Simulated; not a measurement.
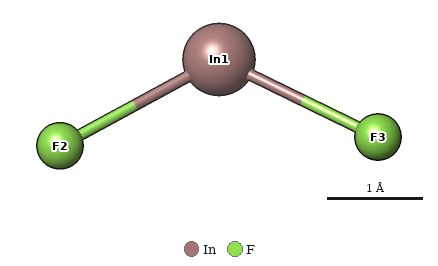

Figure 1. The structure (ball-and-stick view, seen at an oblique angle; atoms are numbered from 1 in the order of the input). Sticks mark near contacts. Bond lengths as drawn: F–In 1.96 Å.

Single-point calculation of InF2

System: InF2, multiplicity 2.
Method: SVWN5/def2-SVP, UKS, core potentials def2-SVP.

The geometry was optimised with wB97X-V/def2-SVP.

## Input
```yaml
crystal:
  periodic: [false, false, false]
  atoms:
    - {symbol: In, position_ang: [-0.317563, 0.386462, -0.414643]}
    - {symbol: F, position_ang: [-1.915930, -0.217917, -1.383657]}
    - {symbol: F, position_ang: [0.260494, 2.240356, -0.711200]}
basis:
  gaussian: {orbitals: def2-SVP}
magnetization: {spin_polarized: true, initial_magnetization: 1}
hamiltonian: {xc: {name: SVWN5}}
```

Launch command:
```bash
dft run input.yaml --threads 1 --pin off --max-ram 3480MiB --events-out events.jsonl --progress --plain --runs-dir runs
```

## Output
```
Functional definition: SVWN5
  name "SVWN5"
  exchange = slater_x
  correlation = vwn5_c
612 factors; their error is unknown
mean field evaluation 1: about -10555.3773 eV, gradient 3.9e1 eV
mean field evaluation 2: about -10467.5048 eV, gradient 1.5e2 eV
mean field evaluation 4: about -10560.8014 eV, gradient 4.3e0 eV
mean field evaluation 8: about -10560.8989 eV, gradient 2.2e-2 eV
mean field evaluation 16: about -10560.8764 eV, gradient 4.8e-5 eV
mean field -10560.87638003 eV, -388.1050485468 hartree, gradient 4.8e-5 eV, S^2 0.750978; 0 other end points of the search recorded, 0 dependent functions left out
reference -10560.87641905 eV, -388.1050499810 hartree; 20, 19 occupied and 34, 35 virtual orbitals, 612 factors
Total energy: -10560.87641905 eV, -388.1050499810 hartree
```

## Results in brief

- outcome: converged
- total energy: −388.105050 hartree
- basis functions: 54
- ⟨S²⟩: 0.751
- SCF solution under orbital rotations: stable
- hardware: 1 thread of Arm Neoverse V2, 24 GiB of memory available, shared host
- wall time: 0.68 s
- peak memory: 0.089 GiB
